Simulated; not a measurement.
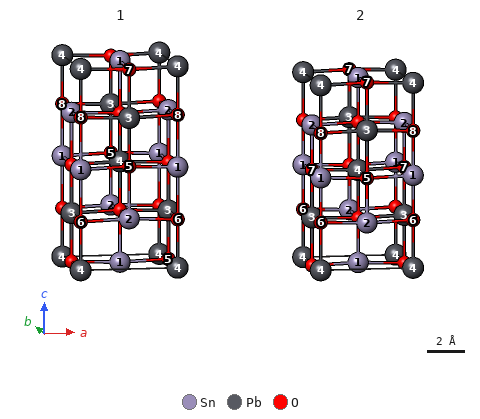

Two geometries of a crystal of SnPbO2 (built on the MgZrN2-141 type type), drawn at one scale. One is the start of a relaxation, the other its converged end. The picture is a ball-and-stick view of the conventional cell (2 times the calculation's cell), seen slightly off an axis. Lengths and directions refer to the drawn axes.

All numbers below come from DFT, PBEsol, plane waves, PAW. (plane-wave cutoff 420 eV; k-point mesh 6 × 6 × 6; occupations fermi dirac; smearing width 0.03 eV; no spin polarisation; cell and atoms relaxed; force threshold 0.01 eV/Å; at most 120 steps)

Question: Which one is relaxed?

Answer: Structure 2 is the relaxed one. Over 6 accepted moves (8 points after the start) the energy falls by 1.294 eV per cell of the calculation. Largest force component: 0.28 eV/Å at the start, 0.00027 eV/Å at the end. Pressure: −11.65 GPa at the start and −0.01 GPa at the end. At 2 points the geometry stayed and the basis and grid were re-selected for the new cell (energy shift of 24.7 meV per cell of the calculation at most each time). The largest moves relative to the cell, 0.18 Å, are those of O5, O6, O7 and O8. O7 goes along +c. Sn and Pb stay in place. The drawn cell changes as follows: a = b 5.369 → 5.118 Å (−4.7 %), c 11.067 → 10.168 Å (−8.1 %); the volume changes by −16.5 %. Some distances before and after: Sn1–O6 2.871 → 2.454 Å, Pb3–O6 2.686 → 2.561 Å, Sn1–O5 2.686 → 2.561 Å, Pb3–O5 2.663 → 2.630 Å. The space group stays I4_1/amd (No. 141). Cost: 25 s on 4 threads of Arm Neoverse V2, on a shared host, peak memory 0.65 GiB.
